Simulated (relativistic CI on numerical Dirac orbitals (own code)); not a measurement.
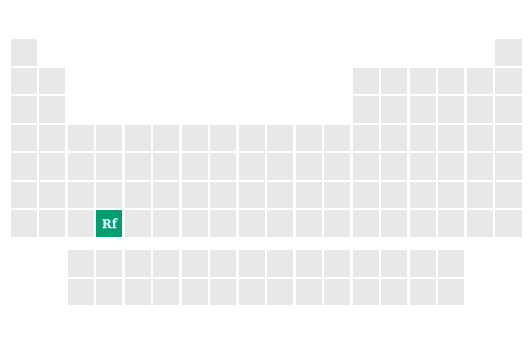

*The place of rutherfordium in the periodic table.*

**Relativistic CI calculation, with input and output: Rf²⁺**

System: Rf²⁺.
Method: Dirac-Coulomb-Breit CI, KLI orbitals optimised for each configuration, model QED (radiative potential, 1s self-energy scaled to tabulated hydrogen-like ionisation energies), numerical settings as typed (relativistic CI on numerical Dirac orbitals, in-house).

### Input file
```
atom Rf  Z=104  charge=2  electrons=102
nucleus A=267  rms_radius_fm=5.9532
hamiltonian dirac-coulomb  breit=on  qed=on  c_scale=0.2
orbitals kli  potential=per-configuration
slater_scale 1
correlation none
mixing on
grid step=0.0125 r_max=107.9
scf mixing=0.4 start=green max_iterations=74 tolerance=2e-08 node_fill=0.05
configurations
  [Rn] 5f14 7s2
  [Rn] 5f14 6d 7s
end
```

Hardware: 1 CPU thread, shared host.

The run was one of a batch that the task file lists, launched with:
```bash
python <driver script> task.json out
```

The program writes its results to a structured record and prints no log; tables and figures of this report are taken from that record.

### What the run reported

```tsv
quantity	value
outcome	not converged
```

### Diagnosis

This input holds a deliberate fault: speed of light. The run did not meet its convergence test, so its last values are not results. To bear in mind: SCF of 1s2 2s2 2p6 3s2 3p6 3d10 4s2 4p6 4d10 4f14 5s2 5p6 5d10 5f14 6s2 6p6 7s2 stopped: an orbital could not be found.
